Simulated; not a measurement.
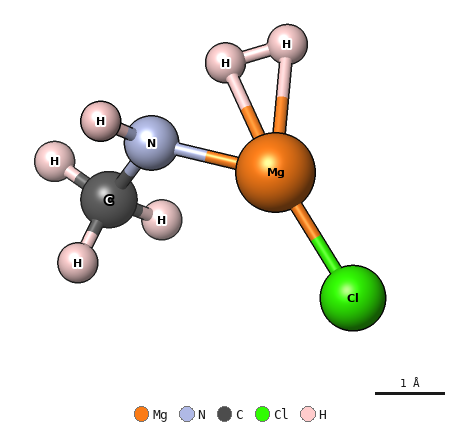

CH₆ClMgN, before the constrained relaxation. Style: ball-and-stick. Shown at a tilt.

The reaction that was planned forms Mg1–H6, N2–H5 and breaks Mg1–N2, H5–H6 (atoms numbered from 1 in input order).

Method: RKS PBE0-D4/def2-SVP.

Input
```yaml
crystal:
  periodic: [false, false, false]
  atoms:
    - {symbol: Mg, position_ang: [-1.426500, 0.898700, -0.224100]}
    - {symbol: N, position_ang: [0.461500, 0.492800, -0.123400]}
    - {symbol: C, position_ang: [0.881200, -0.883300, -0.256000]}
    - {symbol: Cl, position_ang: [-3.092400, 0.050000, -1.282200]}
    - {symbol: H, position_ang: [-0.113300, 0.942300, 1.381900]}
    - {symbol: H, position_ang: [-0.865600, 1.192700, 1.881100]}
    - {symbol: H, position_ang: [1.190300, 1.076300, -0.530700]}
    - {symbol: H, position_ang: [0.142200, -1.523100, 0.236300]}
    - {symbol: H, position_ang: [1.855900, -1.042100, 0.221000]}
    - {symbol: H, position_ang: [0.966700, -1.204300, -1.303900]}
basis:
  gaussian: {orbitals: def2-SVP}
hamiltonian: {xc: pbe0, dispersion: d4}
relax: {f_tol: 0.04, max_steps: 150, escape_saddle: false, constraints: [{distance: [0, 5]}, {distance: [1, 4]}, {distance: [0, 1]}, {distance: [4, 5]}]}
```

Launched with:
```bash
dft run in.yaml --threads 4 --pin off --events-out ev --progress --plain --max-ram 9574MiB
```

> Where does the constrained relaxation end?

Over 8 geometry steps the energy falls by 0.272 eV. The largest force component left free by the constraints goes from 0.88 to 0.0056 eV/Å. The largest move after the best rigid fit is that of Cl4, 0.93 Å. Largest moves by element: Cl 0.93 Å, H 0.43 Å, Mg 0.29 Å, C 0.22 Å, N 0.20 Å. Some distances before and after: Mg1–H5 2.075 → 1.977 Å, Mg1–Cl4 2.148 → 2.208 Å, C3–H8 1.094 → 1.105 Å, C3–H10 1.099 → 1.108 Å. Among the angles between lasting bonds that change: N2–Mg1–Cl4 134.4° → 165.0°, Mg1–N2–C3 118.6° → 127.9°, Cl4–Mg1–H5 151.7° → 144.3°.

History of the run:

```csv
step,"E − E(0), eV","largest force component, eV/Å"
0,0.0000,0.8792
1,-0.1279,0.3074
2,-0.1969,0.2251
3,-0.2319,0.2221
4,-0.2491,0.4164
5,-0.2680,0.2829
6,-0.2711,0.1565
7,-0.2720,0.1140
8,-0.2725,0.0056
```

The structure at the end:

```xyz
10

Mg   -1.5037    0.6407   -0.3366
N     0.4003    0.3255   -0.2151
C     1.0938   -0.9475   -0.2240
Cl   -3.6062    0.7652   -0.9983
H    -0.2868    0.8902    1.2017
H    -0.9910    1.2287    1.7187
H     1.0404    1.0648   -0.5062
H     0.4573   -1.7355    0.2167
H     2.0216   -0.9274    0.3771
H     1.3743   -1.3048   -1.2341
```

The end point in the same view:

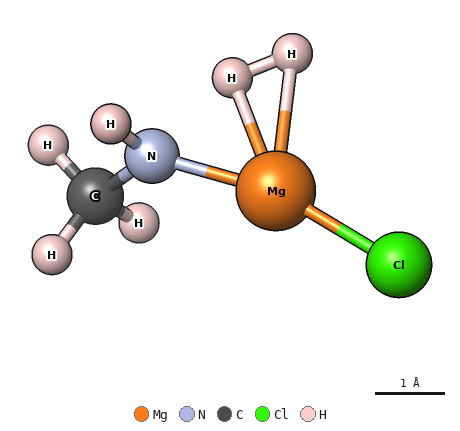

Run time: the PBE0-D4/def2-SVP run behind this (10 atoms in its input) took 15 s (wall time) on 4 threads of Arm Neoverse V1. The host was shared, so the time is rough. The program was a development build.
